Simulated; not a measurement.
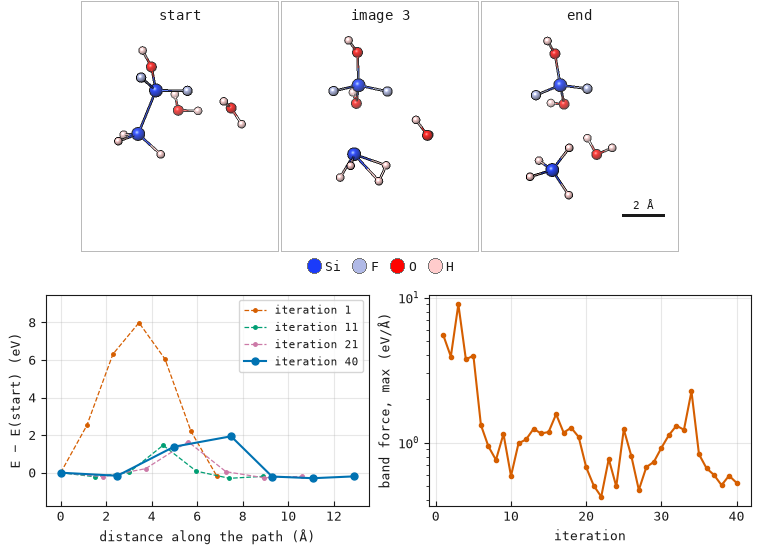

NEB run on Si$_{2}$H$_{8}$O$_{3}$F$_{2}$. Images are numbered from 0 (start) to 6 (end). The plot follows the band through its iterations. The picture is a ball-and-stick view, seen at a tilt.

Theory: RKS PBE0-D4/cc-pVDZ. Settings: 5 movable images; climbing image.

**Did the band converge, and can the barrier be trusted?**

The result isn't final. The band hadn't converged when the run stopped after 40 iterations. The largest component of the band force went from 5.5 to 0.53 eV/Å. The barrier read from it is provisional: over the last two iterations the highest image moved from 1.96 eV to 1.94 eV. The largest force component is 1.55 eV/Å at the start and 1.64 eV/Å at the end; unless such forces sit on atoms held in place, that end is no minimum, and the barrier measured from it can be far off. The first iteration put the highest image at 7.99 eV. Relative to the start the highest point is image 3 at +1.94 eV and the end lies at −0.20 eV, but the profile dips to −0.29 eV at image 5 on the way, so there may be an intermediate minimum, or an end is no minimum.

A run of the calculation behind this (15 atoms in its input) lasted 9.5 min of wall time on 4 threads of AMD EPYC 7R13. Command: `dft run in.yaml --threads 4 --pin off --events-out ev --progress --plain --max-ram 66560MiB --backend cpu`. The host was shared with other jobs. The program was a development build.
